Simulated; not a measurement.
```yaml
atoms:
  - { symbol: H, position_ang: [-1.2024, 1.2330, -0.3058] }
  - { symbol: Si, position_ang: [-0.8846, 0.3999, -1.4889] }
  - { symbol: C, position_ang: [1.5087, -0.3393, 0.5901] }
  - { symbol: C, position_ang: [0.9688, -1.3520, -0.0348] }
  - { symbol: C, position_ang: [-0.2357, -1.3034, -0.9523] }
  - { symbol: O, position_ang: [1.9938, 0.5401, 1.1404] }
  - { symbol: H, position_ang: [0.4827, 1.4377, 2.6298] }
  - { symbol: O, position_ang: [-0.4410, 1.5971, 2.7610] }
  - { symbol: H, position_ang: [-2.1072, 0.2001, -2.3012] }
  - { symbol: H, position_ang: [0.1325, 1.1075, -2.3052] }
  - { symbol: H, position_ang: [1.4439, -2.3019, 0.1844] }
  - { symbol: H, position_ang: [-1.0697, -1.8372, -0.4857] }
  - { symbol: H, position_ang: [-0.0031, -1.8543, -1.8686] }
  - { symbol: H, position_ang: [-0.5870, 2.4726, 2.4369] }
```

The calculation used RHF/def2-SVP.

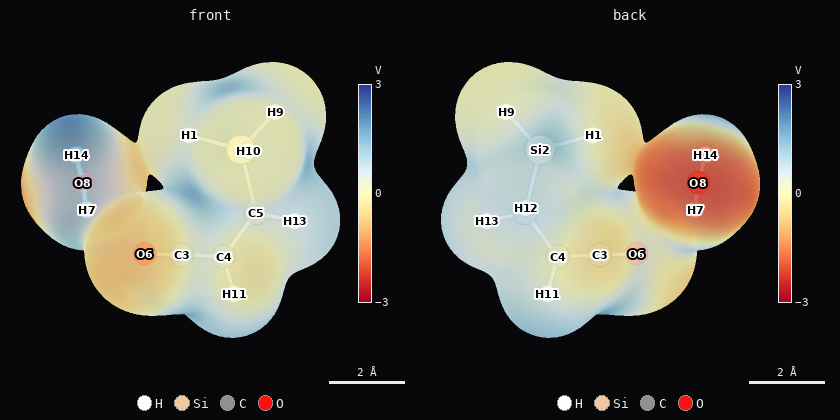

C3H6OSi···H2O. The electrostatic potential painted on the density surface at 0.002 e/bohr³, seen from the front and from behind; the colour scale runs from red (negative) to blue (positive).

Which sites attract a positive test charge, and which a negative one?

A positive charge is drawn to the negative regions and a negative charge to the positive ones. The most negative region (about −2.1 V) lies over O8, the most positive (about +2.1 V) over H14. O8 is a likely acceptor of a hydrogen bond.

The run behind this (14 atoms in its input) took 86 s on 2 threads of Arm Neoverse V1, with a peak memory of 0.29 GiB. Launch command: `dft run input.yaml --threads 2 --pin off --max-ram 3072MiB --backend cpu --events-out ev --progress --plain --runs-dir out`. The host was shared, and the program was a development build.
